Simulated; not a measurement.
# How settings change the result for liquid Al2O3 at 2400 K (135 atoms), part 2 of 3

Aim: see how far forces, energy, pressure and gap of liquid Al2O3 at 2400 K (135 atoms) move when the settings change, and what each change costs. A setting counts as converged where the r.m.s. difference of forces stays under 1 % of the r.m.s. force.

Kohn-Sham DFT, PBE, PAW (set soft_2), plane waves.

The cell: 54 Al and 81 O. The starting topology of bonds comes from the classical model. Only the Γ point is sampled in the main run, in a cell whose shortest periodic width is 12 Å.

So far. Step 4 (Cutoff 500 eV): Forces differ from the reference by 0.88 meV/Å r.m.s., 0.035 % of their size, well within a tolerance of 1 %; the energy by -3.1 meV/atom. Step 5 (Dispersion D3(BJ)): Forces differ from the reference by 4.7 meV/Å r.m.s., 0.19 % of their size; the pressure by -2.5 GPa.

## (6) Functional PBE0

PBE0 mixes in a quarter of exact exchange at all ranges.

This step: Kohn-Sham DFT, PBE0, PAW (set soft_2), plane waves.

Contents of input.yaml:

```yaml
crystal:
  lattice:
    - [11.6084, 0.0, 0.0]
    - [0.0, 11.6084, 0.0]
    - [0.0, 0.0, 11.6084]
  atoms:
    [... the 135 atom lines of step 2 ...]
kpoints:
  mp_grid: { grid: [1, 1, 1] }
hamiltonian:
  xc: pbe0
scf:
  occupations: { method: fermi_dirac, width: 0.207 }
output:
  forces: true
  stress: true
  populations: true
  dos:
    method: { smearing: { sigma: 0.08 } }
    de: 0.1
    projected: { site_lists: { Al: [Al], O: [O] } }
  eigenvalues: true
```

On the command line:

```sh
$ dft run input.yaml --threads 8 --pin off --max-ram 15872MiB --backend cpu --events-out ev --progress --plain --runs-dir out
```

Numbers of over 12 decimals in the logs are rounded to 6 here.

Log:

```text
Warning: output.stress: scf.convergence.dr2_threshold = 1e-7 eV (the SCF's general default) is looser than the 1.6e-9 eV advised for a printed stress (1e-10 eV for each atom of the cell: 135, of which 16 are counted). What an SCF threshold leaves in a stress goes as its square root, and in the free energy as the threshold itself, and one threshold admits the most on a small cell: [...]
Warning: output.stress: scf.exx.energy_threshold = 1e-6 eV is looser than the 1.6e-7 eV advised for a stress under a hybrid functional (1e-8 eV for each atom of the cell: 135, of which 16 are counted). Every SCF of the exchange loop can meet its threshold on dr2 while the loop round them stops early: [...]
[...]
Crystal: 135 atoms, lattice volume = 1564.289 Å³
Basis set: ecut = 420 eV, 30647 PW (Γ), exchange–correlation on 160×160×160 points (8 copies of the dense FFT grid, shifted against one another)
Bands: 478, of which v1, the nominal top of the filled ones, is band 324 counted from 1 (323 counted from 0)
Symmetry: 1 space group operations
[...]
k-points: 1
[...]
SCF iter   1: F=—  HF=-75106.668702 eV  |F-HF|=—  |Δ(HF+E_count)|=         —  Δρ=3.54e-3  dr2=2.68e-1  ethr=1.77e-3  ⟨swp⟩=17.0  Hψ=2786  notcnv=0
[...]
SCF iter  12: F=—  HF=-75106.676601 eV  |F-HF|=—  |Δ(HF+E_count)|=   9.23e-9  Δρ=4.09e-7  dr2=1.75e-9  ethr=4.27e-12  ⟨swp⟩=4.0  Hψ=892  notcnv=0
SCF iter  13: F=-75106.676601 eV  HF=-75106.676601 eV  |F-HF|=2.91e-11  |Δ(HF+E_count)|=   2.21e-9  Δρ=2.23e-7  dr2=5.94e-10  ethr=1.76e-12 (applied; sched 1.00e-12)  ⟨swp⟩=5.0  Hψ=811  notcnv=0
SCF 1 converged in 13 iterations: F = -75106.676601 eV  dr2 = 5.94e-10
[...]
Frozen-core exchange: fock
iter 1 solved again at ethr=1.24e-4 eV; its pass at ethr=1.00e-1 eV (dr2=8.05e-1 eV) is discarded
SCF iter   1: F=—  HF=-75134.025255 eV  |F-HF|=—  |Δ(HF+E_count)|=         —  Δρ=7.07e-3  dr2=9.17e-1  ethr=1.24e-4  ⟨swp⟩=6.0  Hψ=2516  notcnv=0
[...]
SCF iter   6: F=—  HF=-75134.062528 eV  |F-HF|=—  |Δ(HF+E_count)|=   9.63e-4  Δρ=2.27e-4  dr2=7.68e-4  ethr=5.71e-7  ⟨swp⟩=4.0  Hψ=996  notcnv=0
SCF iter   7: F=-75134.062311 eV  HF=-75134.062319 eV  |F-HF|=7.49e-6  |Δ(HF+E_count)|=   2.09e-4  Δρ=5.13e-5  dr2=4.62e-5  ethr=1.15e-7  ⟨swp⟩=3.0  Hψ=962  notcnv=0
SCF 2 stopped early in 7 iterations: F = -75134.062311 eV  dr2 = 4.62e-5
  Residual-converged pass: ⟨swp⟩=4.0  Hψ=1373  notcnv=0  max |occ|·‖R‖ = 4.0e-6 eV (tolerance 6.7e-6 eV)  dr2=4.61e-5  dr2_onsite=3.52e-6  max |Δocc| = 2.7e-11
[...]
hybrid outer 1: dexx = +3.989e-1 eV, tail = 4.17e-4 eV
Frozen-core exchange: fock
SCF iter   1: F=—  HF=-75134.060344 eV  |F-HF|=—  |Δ(HF+E_count)|=         —  Δρ=5.08e-5  dr2=3.37e-5  ethr=3.22e-7  ⟨swp⟩=20.0  Hψ=1677  notcnv=1
[...]
SCF iter   6: F=—  HF=-75134.060351 eV  |F-HF|=—  |Δ(HF+E_count)|=   2.32e-8  Δρ=9.42e-7  dr2=1.28e-8  ethr=1.45e-11  ⟨swp⟩=6.0  Hψ=1000  notcnv=0  defer=6
SCF iter   7: F=-75134.060351 eV  HF=-75134.060351 eV  |F-HF|=6.11e-10  |Δ(HF+E_count)|=   5.94e-9  Δρ=4.23e-7  dr2=1.26e-9  ethr=2.60e-12 (applied; sched 1.72e-12)  ⟨swp⟩=7.0  Hψ=1033  notcnv=0  defer=27
SCF 3 converged in 7 iterations: F = -75134.060351 eV  dr2 = 1.26e-9
[...]
hybrid outer 2: dexx = +8.424e-6 eV, tail = 7.40e-8 eV, Δε = 2.64e-3 eV (about 3.92e-5 eV left of the loop's levels), ΔF = 5.90e-3 eV/Å (tail 4.14e-4)
hybrid SCF converged: 2 outer / 14 inner (+13 warm-up), last move |dexx| = 8.42e-6 eV, tail = 7.40e-8 eV
Stability not checked: this state was not tested for a lower state beside it, because the functional holds exact exchange (a hybrid, or Hartree-Fock), whose exchange loop this test does not read (fock_operator; see scf.lower_state_search)
Free energy (F): -75134.060351 eV
Frozen-core exchange: fock
[...]
Internal energy: -75134.057558 eV  (E = F + TS)
E sigma→0 (E₀):  -75134.058955 eV
Entropy (-TS):   -0.002793 eV (-0.021 meV/atom)
Fermi energy:    6.055457 eV
[...]
Σ components = -75134.060351   (vs F -75134.060351, Δ=0.00e0)
--- Forces (eV/Å), atoms counted from 1 ---
  atom   1  Al     0.44636437     1.21549693    -5.01544145
  atom   2  Al    -2.33135317    -5.41246144     0.92704391
  atom   3  Al     3.34616740    -0.12192287     0.78701092
  atom   4  Al     1.36321561     2.42177572     4.14857125
[...]
atom 135  O      0.95908495     1.68755926    -0.09018895
  max |Σ_I F_I| component: 1.51e-4 eV/Å
--- Stress (GPa, compression-positive) ---
        3.826489       0.659376       0.976280
        0.659373       0.337362       1.869058
        0.976262       1.869054       1.084612
  P = ⅓ Tr σ = 1.7495 GPa (17.495 kbar)
--- Band table (eV) ---
[...]
--- Löwdin populations: 135 sites ---
  site symbol       q [e]
     0     Al      1.5694
     1     Al      1.5577
     2     Al      1.5733
[...]
134      O      6.8360
  spilling = 0.009228 (of n_electrons = 648.000000)
```

It took 2.5 min on 8 threads of Intel Xeon Platinum 8488C (Sapphire Rapids), shared host; peak memory 6.4 GiB.

The program notes that the exchange threshold is loose for the stress and the SCF threshold is loose for the stress.

Forces differ from the reference by 176 meV/Å r.m.s., 7.1 % of their size; the pressure by -5.6 GPa and the gap by +2.0 eV. It took 2.5 min and 27 cycles; the reference's time can't be set against it, since the two runs asked for unlike analyses.

## (7) K-mesh 2×2×2

A denser mesh tests the sampling of the Brillouin zone.

This step: Kohn-Sham DFT, PBE, PAW (set soft_2), plane waves.

input.yaml, the sections that differ from step 6:

```yaml
kpoints:
  mp_grid: { grid: [2, 2, 2] }
hamiltonian:
  xc: pbe
output:
  forces: true
  stress: true
  populations: true
  dos:
    method: { smearing: { sigma: 0.1 } }
    de: 0.1
    projected: { site_lists: { Al: [Al], O: [O] } }
  eigenvalues: true
# crystal, scf: as in step 6
```

Log:

```text
[...]
Crystal: 135 atoms, lattice volume = 1564.289 Å³
Basis set: ecut = 420 eV, 30647 PW (Γ), exchange–correlation on 160×160×160 points (8 copies of the dense FFT grid, shifted against one another)
Bands: 478, of which v1, the nominal top of the filled ones, is band 324 counted from 1 (323 counted from 0)
Symmetry: 1 space group operations
[...]
k-points: 8
[...]
SCF iter   1: F=—  HF=-75106.836314 eV  |F-HF|=—  |Δ(HF+E_count)|=         —  Δρ=3.45e-3  dr2=2.62e-1  ethr=1.77e-3  ⟨swp⟩=5.1  Hψ=16317  notcnv=0  defer=453
[...]
SCF iter   9: F=—  HF=-75106.808106 eV  |F-HF|=—  |Δ(HF+E_count)|=   1.41e-6  Δρ=5.05e-6  dr2=3.75e-7  ethr=2.82e-10  ⟨swp⟩=2.0  Hψ=5277  notcnv=0  defer=453
SCF iter  10: F=-75106.808106 eV  HF=-75106.808106 eV  |F-HF|=1.07e-8  |Δ(HF+E_count)|=   7.12e-8  Δρ=2.13e-6  dr2=6.79e-8  ethr=1.54e-11  ⟨swp⟩=17.9  Hψ=21258  notcnv=0
SCF 1 converged in 10 iterations: F = -75106.808106 eV  dr2 = 6.79e-8
[...]
SCF converged after 10 iterations
Free energy (F): -75106.808106 eV
[...]
Internal energy: -75106.698674 eV  (E = F + TS)
E sigma→0 (E₀):  -75106.753390 eV
Entropy (-TS):   -0.109432 eV (-0.811 meV/atom)
Fermi energy:    6.593721 eV
[...]
Σ components = -75106.808106   (vs F -75106.808106, Δ=0.00e0)
--- Forces (eV/Å), atoms counted from 1 ---
  atom   1  Al     0.42464561     1.02021285    -4.45864900
  atom   2  Al    -2.37202801    -5.46194624     0.78150230
  atom   3  Al     3.36938682    -0.14090746     0.66851082
  atom   4  Al     1.01709136     2.56332715     4.15221947
[...]
atom 135  O      0.98288111     1.61242518     0.03734763
  max |Σ_I F_I| component: 1.03e-4 eV/Å
--- Stress (GPa, compression-positive) ---
        9.739484       0.701854       0.933052
        0.701851       5.849961       1.766546
        0.933038       1.766541       6.557396
  P = ⅓ Tr σ = 7.3823 GPa (73.823 kbar)
--- Band table (eV; the first three rows and the last of 8) ---
[...]
--- Löwdin populations: 135 sites ---
  site symbol       q [e]
     0     Al      1.6314
     1     Al      1.6116
     2     Al      1.6308
[...]
134      O      6.7868
  spilling = 0.008757 (of n_electrons = 648.000000)
```

Wall time 1.8 min (8 threads); peak memory 12 GiB; 11 min of CPU time.

The program notes that it cut back its work space to fit the memory limit.

Forces differ from the reference by 11 meV/Å r.m.s., 0.44 % of their size, within a tolerance of 1 %; the energy by -0.95 meV/atom. It took 1.8 min and 10 cycles; the reference's time can't be set against it, since the two runs asked for unlike analyses.

## (8) Functional HSE06

HSE06 mixes in a quarter of exact exchange at short range, which counters self-interaction, at a higher cost.

This step: Kohn-Sham DFT, HSE06, PAW (set soft_2), plane waves.

Changes to input.yaml since step 7:

```diff
@@ -8,5 +8,5 @@
 kpoints:
-  mp_grid: { grid: [2, 2, 2] }
+  mp_grid: { grid: [1, 1, 1] }
 hamiltonian:
-  xc: pbe
+  xc: hse06
 scf:
```

Log:

```text
[...]
exact exchange: scf.exx.singularity resolves to wigner_seitz, which cuts the screened interaction at the faces of the exchange supercell's Wigner-Seitz cell, so that each pair interacts once, at the shortest of its separations (the periodic images that this leaves out come, [...]
[...]
Crystal: 135 atoms, lattice volume = 1564.289 Å³
Basis set: ecut = 420 eV, 30647 PW (Γ), exchange–correlation on 160×160×160 points (8 copies of the dense FFT grid, shifted against one another)
Bands: 478, of which v1, the nominal top of the filled ones, is band 324 counted from 1 (323 counted from 0)
Symmetry: 1 space group operations
[...]
k-points: 1
[...]
SCF iter   1: F=—  HF=-75106.575486 eV  |F-HF|=—  |Δ(HF+E_count)|=         —  Δρ=3.54e-3  dr2=2.67e-1  ethr=1.77e-3  ⟨swp⟩=17.0  Hψ=2789  notcnv=0
[...]
SCF iter  12: F=—  HF=-75106.583038 eV  |F-HF|=—  |Δ(HF+E_count)|=   9.36e-9  Δρ=4.11e-7  dr2=1.76e-9  ethr=4.29e-12  ⟨swp⟩=4.0  Hψ=894  notcnv=0
SCF iter  13: F=-75106.583038 eV  HF=-75106.583038 eV  |F-HF|=7.28e-11  |Δ(HF+E_count)|=   2.20e-9  Δρ=2.23e-7  dr2=5.91e-10  ethr=1.76e-12 (applied; sched 1.00e-12)  ⟨swp⟩=5.0  Hψ=810  notcnv=0
SCF 1 converged in 13 iterations: F = -75106.583038 eV  dr2 = 5.91e-10
[...]
Exchange kernel: α = 0.2500, screened, ω = 0.2079 Å⁻¹, Wigner–Seitz truncation, v(0) = 968.2574 eV·Å³, q-mesh 1×1×1, nearest image of the exchange supercell L = 11.61 Å, pair-density grid 60×60×60, without the augmentation charges, whose exchange is taken in its separable form (sized by the pseudopotential files, [...]
Frozen-core exchange: fock
[...]
SCF iter   1: F=—  HF=-75117.699923 eV  |F-HF|=—  |Δ(HF+E_count)|=         —  Δρ=7.44e-3  dr2=9.97e-1  ethr=1.34e-4  ⟨swp⟩=6.0  Hψ=2504  notcnv=0
[...]
SCF iter   6: F=—  HF=-75117.618539 eV  |F-HF|=—  |Δ(HF+E_count)|=   8.28e-4  Δρ=2.64e-4  dr2=1.31e-3  ethr=6.08e-7  ⟨swp⟩=4.0  Hψ=976  notcnv=0
SCF iter   7: F=-75117.618227 eV  HF=-75117.618253 eV  |F-HF|=2.65e-5  |Δ(HF+E_count)|=   2.86e-4  Δρ=5.50e-5  dr2=4.34e-5  ethr=1.63e-7  ⟨swp⟩=3.0  Hψ=915  notcnv=0
SCF 2 stopped early in 7 iterations: F = -75117.618227 eV  dr2 = 4.34e-5
[...]
hybrid outer 1: dexx = +2.936e-1 eV, tail = 3.57e-4 eV
[...]
Frozen-core exchange: fock
SCF iter   1: F=—  HF=-75117.615570 eV  |F-HF|=—  |Δ(HF+E_count)|=         —  Δρ=3.93e-5  dr2=1.57e-5  ethr=2.76e-7  ⟨swp⟩=20.0  Hψ=1719  notcnv=1
[...]
SCF iter   6: F=—  HF=-75117.615577 eV  |F-HF|=—  |Δ(HF+E_count)|=   1.56e-8  Δρ=1.06e-6  dr2=1.92e-8  ethr=1.04e-11  ⟨swp⟩=6.0  Hψ=1135  notcnv=0  defer=24
SCF iter   7: F=-75117.615577 eV  HF=-75117.615577 eV  |F-HF|=3.78e-10  |Δ(HF+E_count)|=   4.00e-9  Δρ=2.39e-7  dr2=6.73e-10  ethr=2.32e-12  ⟨swp⟩=5.0  Hψ=913  notcnv=0  defer=20
SCF 3 converged in 7 iterations: F = -75117.615577 eV  dr2 = 6.73e-10
[...]
Free energy (F): -75117.615577 eV
Frozen-core exchange: fock
[...]
Internal energy: -75117.602116 eV  (E = F + TS)
E sigma→0 (E₀):  -75117.608846 eV
Entropy (-TS):   -0.013461 eV (-0.100 meV/atom)
Fermi energy:    6.082996 eV
[...]
Σ components = -75117.615577   (vs F -75117.615577, Δ=0.00e0)
--- Forces (eV/Å), atoms counted from 1 ---
  atom   1  Al     0.44396206     1.21042843    -5.01902801
  atom   2  Al    -2.33237658    -5.41922615     0.93147031
  atom   3  Al     3.34299674    -0.12859363     0.79066104
  atom   4  Al     1.35472023     2.42470916     4.15896300
[...]
atom 135  O      0.95545215     1.68295793    -0.09298801
  max |Σ_I F_I| component: 7.98e-5 eV/Å
--- Stress (GPa, compression-positive) ---
        3.928888       0.662090       0.980590
        0.662088       0.421822       1.869074
        0.980581       1.869072       1.179975
  P = ⅓ Tr σ = 1.8436 GPa (18.436 kbar)
--- Band table (eV) ---
[...]
--- Löwdin populations: 135 sites ---
  site symbol       q [e]
     0     Al      1.5695
     1     Al      1.5574
     2     Al      1.5733
[...]
134      O      6.8349
  spilling = 0.009240 (of n_electrons = 648.000000)
```

It took 2.4 min on 8 threads; peak memory 6.4 GiB; 18 min of CPU time.

Forces differ from the reference by 174 meV/Å r.m.s., 7.0 % of their size; the pressure by -5.5 GPa and the gap by +1.3 eV. It took 2.4 min and 27 cycles; the reference's time can't be set against it, since the two runs asked for unlike analyses.

Numbers from this run:

```
free energy                                      : -75117.6156 eV
free energy per atom                             : -556.4268 eV/atom
SCF cycles                                       : 27
pressure                                         : 1.844 GPa
r.m.s. force component                           : 2.502 eV/Å
longest force                                    : 11.04 eV/Å
Fermi energy                                     : 6.083 eV
gap (highest filled to lowest empty level) : 2.572 eV
spilling of the projection                       : 0.00924
```

Length of the force by element and coordination:

| element | coordination | atoms | mean length of the force (eV/Å) | spread | least | most |
| --- | --- | --- | --- | --- | --- | --- |
| Al | all | 54 | 4.27 | 2.03 | 1.09 | 10.0 |
| Al | 3 | 3 | 2.22 | 0.658 | 1.46 | 3.06 |
| Al | 4 | 29 | 4.42 | 1.78 | 1.87 | 7.97 |
| Al | 5 | 19 | 4.30 | 2.28 | 1.09 | 10.0 |
| Al | 6 | 3 | 4.70 | 2.30 | 1.58 | 7.06 |
| O | all | 81 | 3.51 | 2.02 | 0.450 | 11.0 |
| O | 2 | 15 | 3.59 | 2.59 | 0.450 | 10.8 |
| O | 3 | 57 | 3.55 | 1.95 | 0.742 | 11.0 |
| O | 4 | 8 | 3.18 | 1.30 | 1.74 | 6.00 |
| O | 5 | 1 | 2.95 | 0 | 2.95 | 2.95 |

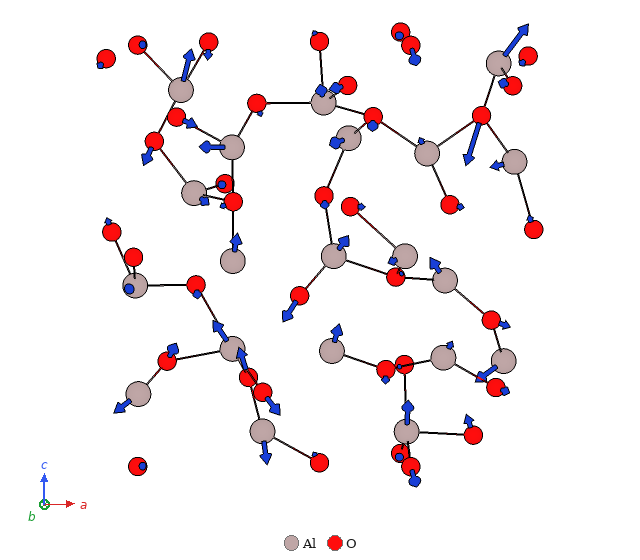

Forces as arrows; the longest in the cell is 11.0 eV/Å. Drawn is a slice 4 Å thick, seen along the normal of the ac plane. Bonds to atoms that aren't drawn are left out.

Löwdin charges by element and coordination (they lack the spilled electrons, 0.044 e an atom on average):

| element | coordination | atoms | mean charge (e) | spread | least | most |
| --- | --- | --- | --- | --- | --- | --- |
| Al | all | 54 | 1.40 | 0.0403 | 1.31 | 1.49 |
| Al | 3 | 3 | 1.43 | 0.0302 | 1.39 | 1.47 |
| Al | 4 | 29 | 1.41 | 0.0387 | 1.34 | 1.49 |
| Al | 5 | 19 | 1.39 | 0.041 | 1.31 | 1.46 |
| Al | 6 | 3 | 1.41 | 0.0238 | 1.38 | 1.44 |
| O | all | 81 | -0.862 | 0.0309 | -0.930 | -0.793 |
| O | 2 | 15 | -0.890 | 0.0284 | -0.930 | -0.834 |
| O | 3 | 57 | -0.858 | 0.0271 | -0.906 | -0.800 |
| O | 4 | 8 | -0.850 | 0.0269 | -0.875 | -0.793 |
| O | 5 | 1 | -0.798 | 0 | -0.798 | -0.798 |

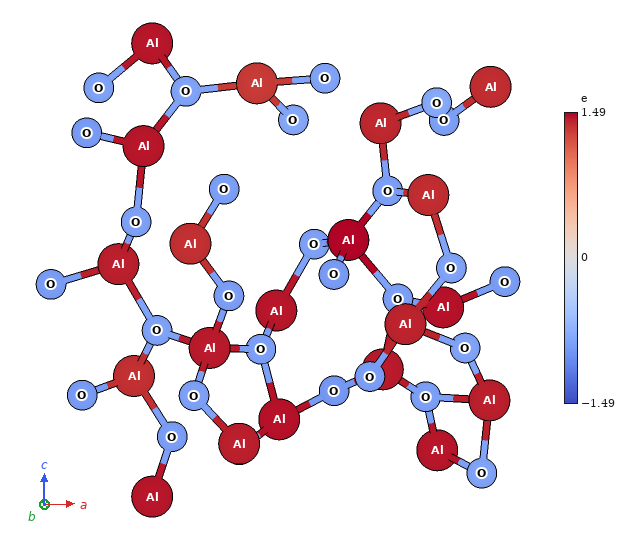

Atoms coloured by Löwdin charge. Drawn is a slice 4 Å thick, seen along the normal of the ac plane.

Density of states as counts of states in windows of 1 eV (from the Fermi level), total and the larger projections:

| from (eV) | to (eV) | total | O p | Al p | Al s |
| --- | --- | --- | --- | --- | --- |
| -14 | -11 | 0.0 | 0.0 | 0.0 | 0.0 |
| -11 | -10 | 8.8 | 6.8 | 0.6 | 1.1 |
| -10 | -9 | 28.2 | 21.5 | 2.1 | 3.8 |
| -9 | -8 | 43.2 | 33.7 | 4.2 | 4.1 |
| -8 | -7 | 59.2 | 47.3 | 7.3 | 3.0 |
| -7 | -6 | 71.9 | 60.3 | 7.8 | 1.9 |
| -6 | -5 | 78.3 | 69.2 | 6.0 | 1.1 |
| -5 | -4 | 78.3 | 71.7 | 4.0 | 0.7 |
| -4 | -3 | 72.5 | 68.1 | 2.3 | 0.4 |
| -3 | -2 | 41.3 | 39.1 | 1.0 | 0.2 |
| -2 | -1 | 4.5 | 4.2 | 0.1 | 0.0 |
| -1 | 1 | 0.0 | 0.0 | 0.0 | 0.0 |
| 1 | 2 | 2.0 | 0.2 | 0.2 | 1.1 |
| 2 | 3 | 6.5 | 1.3 | 2.1 | 2.0 |
| 3 | 4 | 14.8 | 2.8 | 5.9 | 3.8 |
| 4 | 5 | 21.5 | 3.5 | 9.0 | 5.4 |

Between -25 and -14 eV lie 162 more states.

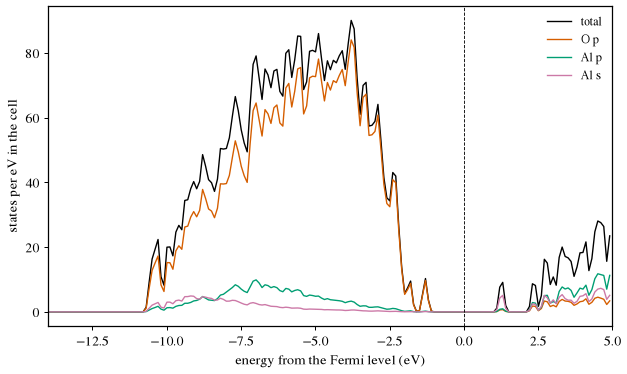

Total and projected density of states, with the broadening of the input.

The levels nearest the highest filled one (over half full), pooled over k-points and spins:

| level less the highest filled one (eV) | occupation |
| --- | --- |
| -0.977 | 2 |
| -0.970 | 2 |
| -0.923 | 2 |
| -0.786 | 2 |
| -0.521 | 2 |
| 0 | 2.00 |
| 2.57 | 0.004 |
| 3.66 | 0 |
| 4.01 | 0 |
| 4.09 | 0 |
| 4.31 | 0 |
| 4.52 | 0 |

## (9) All settings compared

Differences are against the plane-wave reference (Kohn-Sham DFT, PBE, PAW (set soft_2), plane waves), whose r.m.s. force component is 2.48 eV/Å. Energies are set beside the reference only for runs with its functional, potentials and electron count. The program adds a Pulay correction for the finite basis to its stress, so pressure follows the cutoff otherwise than in a code without one. Times are for 8 threads of Intel Xeon Platinum 8488C (Sapphire Rapids), shared host. The reference's time includes grids, which some other runs skip.

| run | Δ force, r.m.s. (meV/Å) | share of r.m.s. force (%) | Δ energy (meV/atom) | Δ pressure (GPa) | Δ gap (eV) | cycles | time | host memory (GiB) |
| --- | --- | --- | --- | --- | --- | --- | --- | --- |
| reference | - | - | - | - | - | 10 | 11 s | 2.3 |
| cutoff 600 eV | 0.771 | 0.0311 | -3.46 | 0.0058 | 4.0e-4 | 10 | 16 s | 3.6 |
| cutoff 500 eV | 0.879 | 0.0355 | -3.05 | 0.015 | 5.0e-4 | 10 | 12 s | 2.9 |
| dispersion D3(BJ) | 4.70 | 0.190 | - | -2.47 | 0 | 10 | 9.9 s | 2.3 |
| functional PBE0 | 176 | 7.12 | - | -5.63 | 2.04 | 27 | 2.5 min | 6.4 |
| k-mesh 2×2×2 | 10.8 | 0.436 | -0.948 | 4.0e-4 | - | 10 | 1.8 min | 12 |
| functional HSE06 | 174 | 7.02 | - | -5.54 | 1.30 | 27 | 2.4 min | 6.4 |

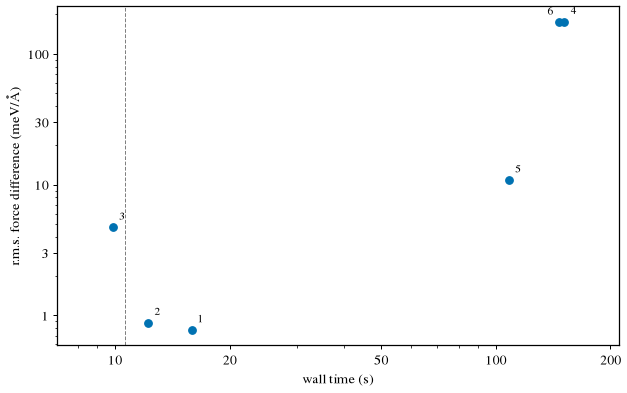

Force difference from the reference against wall time; the dashed line marks the reference's time. Points: 1 cutoff 600 eV; 2 cutoff 500 eV; 3 dispersion D3(BJ); 4 functional PBE0; 5 k-mesh 2×2×2; 6 functional HSE06.

[end of part 2 of 3]

[Logs are printed without paths, hosts, clocks, repeated set-up lines and the standing remarks that a program may print on its own settings, such as how far it seeks lower states.]

[Hosts, paths, dates, database ids (printed as entryN), source tags and the programs' standing remarks are cut or masked in the printed files.]
